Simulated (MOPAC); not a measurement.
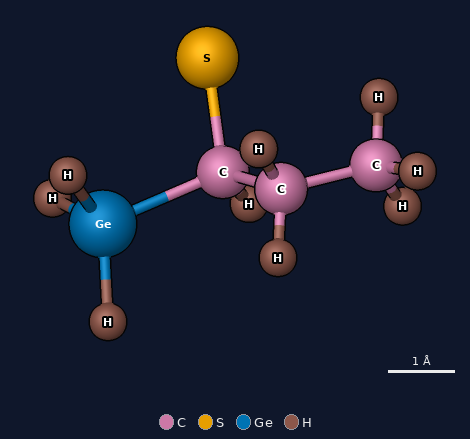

*The structure as given in the input (ball-and-stick view, seen at a tilt). Sticks mark near contacts.*

Bond lengths as drawn: C–C 1.52 to 1.53 Å, C–Ge 2.03 Å, C–H 1.09 to 1.11 Å, C–S 1.79 Å and Ge–H 1.52 Å.

# Run report: C3H9GeS, geometry relaxation (part 1 of 3)

The run: geometry relaxation of C3H9GeS, multiplicity 2. Method and program: PM6, unrestricted (MOPAC 23.2.5).

The geometry was optimised with PM6.

Input file (c3h9ges.mop):
```
PM6 UHF EF CYCLES=200 GNORM=0.01 THREADS=1 AUX(PRECISION=6)
optimise of C3H9GeS

C     -1.839594 +1     0.818669 +1     0.550219 +1
C     -0.332064 +1     0.742047 +1     0.282258 +1
C      0.066914 +1    -0.660925 +1    -0.155880 +1
S     -0.003578 +1    -1.829694 +1     1.202292 +1
Ge     1.980288 +1    -0.663398 +1    -0.830074 +1
H     -2.420161 +1     0.625852 +1    -0.354710 +1
H     -2.117867 +1     0.043404 +1     1.284952 +1
H     -2.126084 +1     1.790048 +1     0.954104 +1
H      0.212047 +1     1.016110 +1     1.210157 +1
H     -0.061202 +1     1.499187 +1    -0.477221 +1
H     -0.563580 +1    -1.018969 +1    -0.993466 +1
H      2.142112 +1     0.258854 +1    -2.024505 +1
H      2.809885 +1    -0.235207 +1     0.374155 +1
H      2.234868 +1    -2.128589 +1    -1.164753 +1
```

Machine: 1 thread of Arm Neoverse N1, 98 GiB of memory available, shared host.

Launched with:
```bash
mopac c3h9ges.mop
```

Output:
```
MOPAC v23.2.5
PM6 CALCULATION RESULTS

 *  PM6        - The PM6 Hamiltonian to be used
 *  UHF        - UNRESTRICTED HARTREE-FOCK CALCULATION
 *  EF         - USE EF ROUTINE FOR MINIMUM SEARCH
 *  THREADS=1  - MULTI-THREADING NOT USED
 *  CYCLES=    - DO A MAXIMUM OF 200 STEPS
 *  GNORM      - EXIT WHEN GRADIENT NORM DROPS BELOW 0.010
 *  AUX        - OUTPUT AUXILIARY INFORMATION
PM6 UHF EF CYCLES=200 GNORM=0.01 THREADS=1 AUX(PRECISION=6)
 optimise of C3H9GeS

   ATOM   CHEMICAL          X               Y               Z
  NUMBER   SYMBOL      (ANGSTROMS)     (ANGSTROMS)     (ANGSTROMS)

     1       C         -1.83959400  *   0.81866900  *   0.55021900  *
     2       C         -0.33206400  *   0.74204700  *   0.28225800  *
     3       C          0.06691400  *  -0.66092500  *  -0.15588000  *
     4       S         -0.00357800  *  -1.82969400  *   1.20229200  *
     5      Ge          1.98028800  *  -0.66339800  *  -0.83007400  *
     6       H         -2.42016100  *   0.62585200  *  -0.35471000  *
     7       H         -2.11786700  *   0.04340400  *   1.28495200  *
     8       H         -2.12608400  *   1.79004800  *   0.95410400  *
     9       H          0.21204700  *   1.01611000  *   1.21015700  *
    10       H         -0.06120200  *   1.49918700  *  -0.47722100  *
    11       H         -0.56358000  *  -1.01896900  *  -0.99346600  *
    12       H          2.14211200  *   0.25885400  *  -2.02450500  *
    13       H          2.80988500  *  -0.23520700  *   0.37415500  *
    14       H          2.23486800  *  -2.12858900  *  -1.16475300  *

          CARTESIAN COORDINATES

    NO.       ATOM           X           Y           Z

     1         C         -1.8396      0.8187      0.5502
     2         C         -0.3321      0.7420      0.2823
     3         C          0.0669     -0.6609     -0.1559
     4         S         -0.0036     -1.8297      1.2023
     5        Ge          1.9803     -0.6634     -0.8301
     6         H         -2.4202      0.6259     -0.3547
     7         H         -2.1179      0.0434      1.2850
     8         H         -2.1261      1.7900      0.9541
     9         H          0.2120      1.0161      1.2102
    10         H         -0.0612      1.4992     -0.4772
    11         H         -0.5636     -1.0190     -0.9935
    12         H          2.1421      0.2589     -2.0245
    13         H          2.8099     -0.2352      0.3742
    14         H          2.2349     -2.1286     -1.1648

           Empirical Formula: C3 H9 S Ge  =    14 atoms

      MOLECULAR POINT GROUP   :   C1

          UHF CALCULATION, NO. OF ALPHA ELECTRONS =   16
                           NO. OF BETA  ELECTRONS =   15

          Geometry optimization using EF

          DIAGONAL MATRIX USED AS START HESSIAN
```

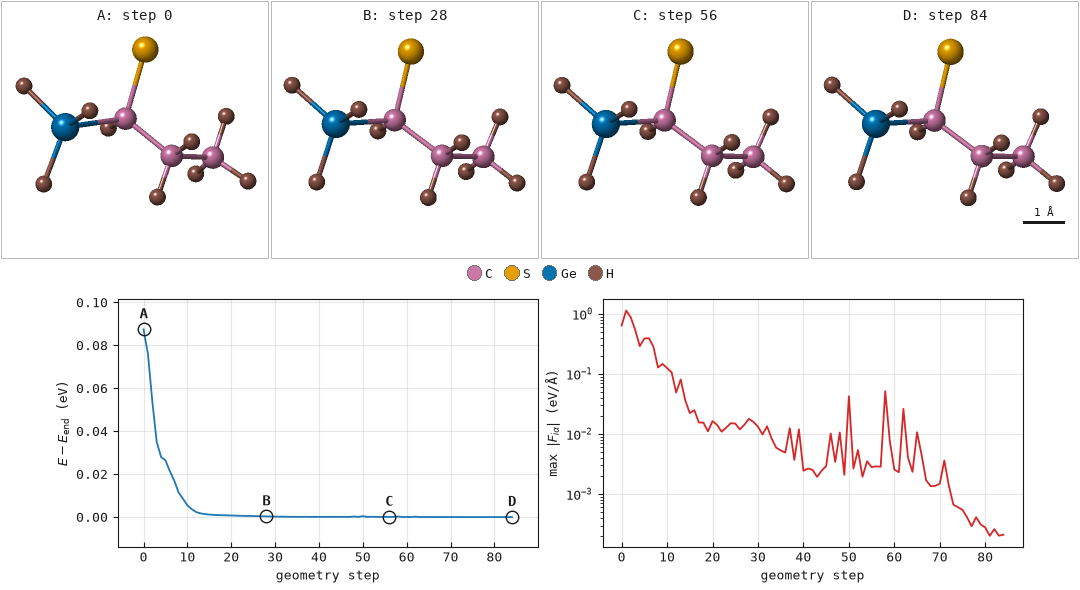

*Frames of the relaxation (ball-and-stick view, seen at a tilt) above the curves, on which the letters mark them (steps are counted from 0).*

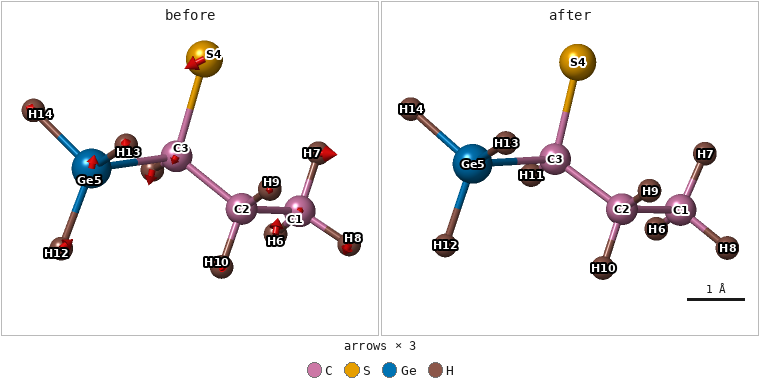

*Before (left) and after (right) the relaxation, at one scale (ball-and-stick view, seen at a tilt). The red arrows give the displacements, magnified 3 times.*

The largest moves after the best rigid fit, 0.13 Å, are those of S4 and H7. Largest moves by element: S 0.13 Å, H 0.13 Å, Ge 0.08 Å, C 0.06 Å. Distances before and after: C3–Ge5 2.029 → 1.994 Å, C3–S4 1.793 → 1.761 Å, C3–H11 1.108 → 1.118 Å, Ge5–H12 1.518 → 1.525 Å. Among the angles that change: C3–Ge5–H12 111.2° → 104.9°, S4–C3–Ge5 106.7° → 101.0°, C3–Ge5–H14 103.4° → 107.7°. After 84 geometry steps the energy has fallen by 0.087 eV. The largest force component goes from 0.64 to 0.00021 eV/Å. (Atoms are counted from 1 in the order of the input.)

```
 CYCLE:     1 TIME:   0.055 TIME LEFT:  2.00D  GRAD.:    33.759 HEAT:  30.33432
 CYCLE:     2 TIME:   0.008 TIME LEFT:  2.00D  GRAD.:    42.817 HEAT:  30.06828
 CYCLE:     3 TIME:   0.008 TIME LEFT:  2.00D  GRAD.:    35.788 HEAT:  29.55737
 CYCLE:     4 TIME:   0.012 TIME LEFT:  2.00D  GRAD.:    21.611 HEAT:  29.12336
 CYCLE:     5 TIME:   0.008 TIME LEFT:  2.00D  GRAD.:    14.991 HEAT:  28.96211
 CYCLE:     6 TIME:   0.008 TIME LEFT:  2.00D  GRAD.:    18.820 HEAT:  28.92611
 CYCLE:     7 TIME:   0.004 TIME LEFT:  2.00D  GRAD.:    16.444 HEAT:  28.81046
 CYCLE:     8 TIME:   0.008 TIME LEFT:  2.00D  GRAD.:    14.210 HEAT:  28.70788
 CYCLE:     9 TIME:   0.004 TIME LEFT:  2.00D  GRAD.:     7.339 HEAT:  28.57969
 CYCLE:    10 TIME:   0.008 TIME LEFT:  2.00D  GRAD.:     8.716 HEAT:  28.51279
 CYCLE:    11 TIME:   0.004 TIME LEFT:  2.00D  GRAD.:     6.316 HEAT:  28.44225
 CYCLE:    12 TIME:   0.012 TIME LEFT:  2.00D  GRAD.:     5.664 HEAT:  28.40194
 CYCLE:    13 TIME:   0.004 TIME LEFT:  2.00D  GRAD.:     2.957 HEAT:  28.37047
 CYCLE:    14 TIME:   0.004 TIME LEFT:  2.00D  GRAD.:     3.419 HEAT:  28.35683
 CYCLE:    15 TIME:   0.008 TIME LEFT:  2.00D  GRAD.:     2.109 HEAT:  28.34868
 CYCLE:    16 TIME:   0.004 TIME LEFT:  2.00D  GRAD.:     1.239 HEAT:  28.34410
 CYCLE:    17 TIME:   0.008 TIME LEFT:  2.00D  GRAD.:     1.083 HEAT:  28.34041
 CYCLE:    18 TIME:   0.008 TIME LEFT:  2.00D  GRAD.:     0.871 HEAT:  28.33840
 CYCLE:    19 TIME:   0.004 TIME LEFT:  2.00D  GRAD.:     0.794 HEAT:  28.33704
 CYCLE:    20 TIME:   0.008 TIME LEFT:  2.00D  GRAD.:     0.725 HEAT:  28.33591
 CYCLE:    21 TIME:   0.004 TIME LEFT:  2.00D  GRAD.:     0.837 HEAT:  28.33424
 CYCLE:    22 TIME:   0.008 TIME LEFT:  2.00D  GRAD.:     0.786 HEAT:  28.33228
 CYCLE:    23 TIME:   0.008 TIME LEFT:  2.00D  GRAD.:     0.677 HEAT:  28.33104
 CYCLE:    24 TIME:   0.004 TIME LEFT:  2.00D  GRAD.:     0.655 HEAT:  28.32991
 CYCLE:    25 TIME:   0.008 TIME LEFT:  2.00D  GRAD.:     0.680 HEAT:  28.32906
 CYCLE:    26 TIME:   0.004 TIME LEFT:  2.00D  GRAD.:     0.644 HEAT:  28.32821
 CYCLE:    27 TIME:   0.008 TIME LEFT:  2.00D  GRAD.:     0.705 HEAT:  28.32690
 CYCLE:    28 TIME:   0.004 TIME LEFT:  2.00D  GRAD.:     0.736 HEAT:  28.32586
 CYCLE:    29 TIME:   0.008 TIME LEFT:  2.00D  GRAD.:     0.799 HEAT:  28.32446
 CYCLE:    30 TIME:   0.008 TIME LEFT:  2.00D  GRAD.:     0.816 HEAT:  28.32328
 CYCLE:    31 TIME:   0.004 TIME LEFT:  2.00D  GRAD.:     0.796 HEAT:  28.32192
 CYCLE:    32 TIME:   0.008 TIME LEFT:  2.00D  GRAD.:     0.623 HEAT:  28.32116
 CYCLE:    33 TIME:   0.004 TIME LEFT:  2.00D  GRAD.:     0.674 HEAT:  28.32115
 CYCLE:    34 TIME:   0.008 TIME LEFT:  2.00D  GRAD.:     0.364 HEAT:  28.32022
 CYCLE:    35 TIME:   0.004 TIME LEFT:  2.00D  GRAD.:     0.311 HEAT:  28.31989
 CYCLE:    36 TIME:   0.008 TIME LEFT:  2.00D  GRAD.:     0.277 HEAT:  28.31961
 CYCLE:    37 TIME:   0.008 TIME LEFT:  2.00D  GRAD.:     0.181 HEAT:  28.31941
 CYCLE:    38 TIME:   0.004 TIME LEFT:  2.00D  GRAD.:     0.526 HEAT:  28.31998
 CYCLE:    39 TIME:   0.008 TIME LEFT:  2.00D  GRAD.:     0.205 HEAT:  28.31936
 CYCLE:    40 TIME:   0.008 TIME LEFT:  2.00D  GRAD.:     0.465 HEAT:  28.31966
 CYCLE:    41 TIME:   0.004 TIME LEFT:  2.00D  GRAD.:     0.129 HEAT:  28.31922
 CYCLE:    42 TIME:   0.008 TIME LEFT:  2.00D  GRAD.:     0.172 HEAT:  28.31934
 CYCLE:    43 TIME:   0.004 TIME LEFT:  2.00D  GRAD.:     0.158 HEAT:  28.31940
 CYCLE:    44 TIME:   0.008 TIME LEFT:  2.00D  GRAD.:     0.102 HEAT:  28.31950
 CYCLE:    45 TIME:   0.004 TIME LEFT:  2.00D  GRAD.:     0.129 HEAT:  28.31932
 CYCLE:    46 TIME:   0.008 TIME LEFT:  2.00D  GRAD.:     0.141 HEAT:  28.31913
 CYCLE:    47 TIME:   0.008 TIME LEFT:  2.00D  GRAD.:     0.426 HEAT:  28.31944
 CYCLE:    48 TIME:   0.004 TIME LEFT:  2.00D  GRAD.:     0.156 HEAT:  28.31898
 CYCLE:    49 TIME:   0.008 TIME LEFT:  2.00D  GRAD.:     0.530 HEAT:  28.32281
 CYCLE:    50 TIME:   0.008 TIME LEFT:  2.00D  GRAD.:     0.107 HEAT:  28.31914
 CYCLE:    51 TIME:   0.008 TIME LEFT:  2.00D  GRAD.:     1.795 HEAT:  28.32675
 CYCLE:    52 TIME:   0.004 TIME LEFT:  2.00D  GRAD.:     0.135 HEAT:  28.31891
 CYCLE:    53 TIME:   0.008 TIME LEFT:  2.00D  GRAD.:     0.294 HEAT:  28.32039
 CYCLE:    54 TIME:   0.008 TIME LEFT:  2.00D  GRAD.:     0.116 HEAT:  28.31936
 CYCLE:    55 TIME:   0.004 TIME LEFT:  2.00D  GRAD.:     0.188 HEAT:  28.31887
 CYCLE:    56 TIME:   0.008 TIME LEFT:  2.00D  GRAD.:     0.168 HEAT:  28.31876
 CYCLE:    57 TIME:   0.008 TIME LEFT:  2.00D  GRAD.:     0.164 HEAT:  28.31874
 CYCLE:    58 TIME:   0.004 TIME LEFT:  2.00D  GRAD.:     0.141 HEAT:  28.31867
 CYCLE:    59 TIME:   0.016 TIME LEFT:  2.00D  GRAD.:     2.032 HEAT:  28.32311
 CYCLE:    60 TIME:   0.004 TIME LEFT:  2.00D  GRAD.:     0.358 HEAT:  28.31827
 CYCLE:    61 TIME:   0.008 TIME LEFT:  2.00D  GRAD.:     0.160 HEAT:  28.31825
 CYCLE:    62 TIME:   0.004 TIME LEFT:  2.00D  GRAD.:     0.150 HEAT:  28.31808
 CYCLE:    63 TIME:   0.012 TIME LEFT:  2.00D  GRAD.:     1.057 HEAT:  28.32109
 CYCLE:    64 TIME:   0.008 TIME LEFT:  2.00D  GRAD.:     0.205 HEAT:  28.31774
 CYCLE:    65 TIME:   0.008 TIME LEFT:  2.00D  GRAD.:     0.133 HEAT:  28.31766
 CYCLE:    66 TIME:   0.004 TIME LEFT:  2.00D  GRAD.:     0.455 HEAT:  28.31758
 CYCLE:    67 TIME:   0.008 TIME LEFT:  2.00D  GRAD.:     0.206 HEAT:  28.31746
 CYCLE:    68 TIME:   0.004 TIME LEFT:  2.00D  GRAD.:     0.105 HEAT:  28.31747
 CYCLE:    69 TIME:   0.008 TIME LEFT:  2.00D  GRAD.:     0.062 HEAT:  28.31744
 CYCLE:    70 TIME:   0.004 TIME LEFT:  2.00D  GRAD.:     0.066 HEAT:  28.31743
 CYCLE:    71 TIME:   0.008 TIME LEFT:  2.00D  GRAD.:     0.055 HEAT:  28.31741
 CYCLE:    72 TIME:   0.004 TIME LEFT:  2.00D  GRAD.:     0.183 HEAT:  28.31743
 CYCLE:    73 TIME:   0.008 TIME LEFT:  2.00D  GRAD.:     0.075 HEAT:  28.31737
 CYCLE:    74 TIME:   0.004 TIME LEFT:  2.00D  GRAD.:     0.044 HEAT:  28.31734
 CYCLE:    75 TIME:   0.008 TIME LEFT:  2.00D  GRAD.:     0.028 HEAT:  28.31734
 CYCLE:    76 TIME:   0.004 TIME LEFT:  2.00D  GRAD.:     0.024 HEAT:  28.31734
 CYCLE:    77 TIME:   0.004 TIME LEFT:  2.00D  GRAD.:     0.017 HEAT:  28.31733
 CYCLE:    78 TIME:   0.008 TIME LEFT:  2.00D  GRAD.:     0.016 HEAT:  28.31733
 CYCLE:    79 TIME:   0.004 TIME LEFT:  2.00D  GRAD.:     0.025 HEAT:  28.31733
 CYCLE:    80 TIME:   0.008 TIME LEFT:  2.00D  GRAD.:     0.017 HEAT:  28.31733
 CYCLE:    81 TIME:   0.004 TIME LEFT:  2.00D  GRAD.:     0.015 HEAT:  28.31733
 CYCLE:    82 TIME:   0.008 TIME LEFT:  2.00D  GRAD.:     0.011 HEAT:  28.31733
 CYCLE:    83 TIME:   0.004 TIME LEFT:  2.00D  GRAD.:     0.014 HEAT:  28.31733
 CYCLE:    84 TIME:   0.004 TIME LEFT:  2.00D  GRAD.:     0.011 HEAT:  28.31733
 CYCLE:    85 TIME:   0.008 TIME LEFT:  2.00D  GRAD.:     0.010 HEAT:  28.31733

     GRADIENT =  0.00970 IS LESS THAN CUTOFF =  0.01000

 -------------------------------------------------------------------------------
 PM6 UHF EF CYCLES=200 GNORM=0.01 THREADS=1 AUX(PRECISION=6)
 optimise of C3H9GeS

     GEOMETRY OPTIMISED USING EIGENVECTOR FOLLOWING (EF).
     SCF FIELD WAS ACHIEVED

                              PM6 CALCULATION

          FINAL HEAT OF FORMATION =         28.31733 KCAL/MOL =     118.47970 KJ/MOL

          COSMO AREA              =        150.36 SQUARE ANGSTROMS
          COSMO VOLUME            =        150.72 CUBIC ANGSTROMS

          GRADIENT NORM           =          0.00970          =       0.00259 PER ATOM
          IONIZATION POTENTIAL    =          8.694767 EV
          ALPHA SOMO LUMO (EV)    =         -9.114  0.282
          BETA  SOMO LUMO (EV)    =         -8.695 -1.896
          NO. OF ALPHA ELECTRONS  =         16
          NO. OF BETA  ELECTRONS  =         15
          MOLECULAR WEIGHT        =        149.7541         POINT GROUP:  C1

          MOLECULAR DIMENSIONS (Angstroms)

            Atom       Atom       Distance
            H    14    H     8     6.29322
            H    12    S     4     4.05035
            H     6    H    13     3.57458

          SCF CALCULATIONS        =         90

          WALL-CLOCK TIME         =      0.609 SECONDS
          COMPUTATION TIME        =      0.603 SECONDS

   ATOM   CHEMICAL          X               Y               Z
  NUMBER   SYMBOL      (ANGSTROMS)     (ANGSTROMS)     (ANGSTROMS)

     1       C         -1.85186062  *   0.81494287  *   0.58363033  *
     2       C         -0.35460785  *   0.75777998  *   0.27598532  *
     3       C          0.06547600  *  -0.62581873  *  -0.19262397  *
     4       S          0.05974979  *  -1.81195090  *   1.10840670  *
     5      Ge          1.97156262  *  -0.70888030  *  -0.77355553  *
     6       H         -2.46053351  *   0.53386172  *  -0.28282840  *
     7       H         -2.12307547  *   0.14259509  *   1.40790243  *
     8       H         -2.15239892  *   1.82618105  *   0.88168132  *
     9       H          0.21434252  *   1.06788739  *   1.17885860  *
    10       H         -0.12057534  *   1.51709808  *  -0.50058123  *
    11       H         -0.57816051  *  -0.96145320  *  -1.04250317  *
    12       H          2.05812754  *   0.22982167  *  -1.97205501  *
    13       H          2.83954937  *  -0.23046808  *   0.38470575  *
    14       H          2.27475929  *  -2.15155517  *  -1.16344851  *

                             CARTESIAN COORDINATES

   1    C       -1.851860621     0.814942868     0.583630331
   2    C       -0.354607849     0.757779982     0.275985324
   3    C        0.065475995    -0.625818730    -0.192623968
   4    S        0.059749792    -1.811950900     1.108406705
   5   Ge        1.971562622    -0.708880302    -0.773555526
   6    H       -2.460533505     0.533861723    -0.282828400
   7    H       -2.123075465     0.142595092     1.407902425
   8    H       -2.152398923     1.826181046     0.881681322
   9    H        0.214342518     1.067887392     1.178858596
  10    H       -0.120575337     1.517098084    -0.500581226
  11    H       -0.578160511    -0.961453204    -1.042503168
  12    H        2.058127537     0.229821666    -1.972055012
  13    H        2.839549372    -0.230468079     0.384705746
  14    H        2.274759295    -2.151555171    -1.163448505

           Empirical Formula: C3 H9 S Ge  =    14 atoms

      MOLECULAR POINT GROUP   :   C1

          ALPHA EIGENVALUES
 -30.39942 -27.09781 -23.08749 -20.23738 -18.80065 -15.77251 -14.69408 -14.17135
 -13.29431 -12.58708 -12.13708 -11.97540 -11.62932 -11.22978  -9.37450  -9.11450
   0.28216   0.52622   1.86746   2.05695   2.06303   2.08823   2.30075   2.35104
   2.87432   3.15073   3.94548   4.29617   5.30964   5.55662   5.76502   5.97153
   6.24869   6.76292

           BETA EIGENVALUES
 -28.79608 -25.75840 -22.37508 -19.85302 -18.65323 -15.61049 -14.60433 -14.11054
 -13.04349 -12.52827 -12.08237 -11.94370 -11.46352 -10.91072  -8.69477  -1.89633
   0.49278   0.57311   2.02809   2.08452   2.15455   2.17664   2.35397   2.38414
   2.94720   3.17374   3.95303   4.30107   5.31827   5.56607   5.76567   5.97276
   6.24922   6.76338

              NET ATOMIC CHARGES AND DIPOLE CONTRIBUTIONS

  ATOM NO.   TYPE          CHARGE      No. of ELECS.   s-Pop       p-Pop       d-Pop
    1          C          -0.464033        4.4640     1.08356     3.38047
    2          C          -0.215552        4.2156     1.08050     3.13505
    3          C          -0.199479        4.1995     1.11861     3.08087
    4          S          -0.134350        6.1344     1.96244     4.07889     0.09302
    5         Ge          -0.256546        4.2565     1.21128     3.04527
    6          H           0.147629        0.8524     0.85237
    7          H           0.159120        0.8409     0.84088
    8          H           0.148264        0.8517     0.85174
    9          H           0.147248        0.8528     0.85275
   10          H           0.133251        0.8667     0.86675
   11          H           0.174606        0.8254     0.82539
   12          H           0.115595        0.8844     0.88440
   13          H           0.121149        0.8789     0.87885
   14          H           0.123099        0.8769     0.87690
 DIPOLE           X         Y         Z       TOTAL
 POINT-CHG.     0.793     1.471    -1.581     2.300
 HYBRID        -0.315     0.161     0.009     0.354
 SUM            0.478     1.632    -1.571     2.315

          ATOMIC ORBITAL ELECTRON POPULATIONS
```
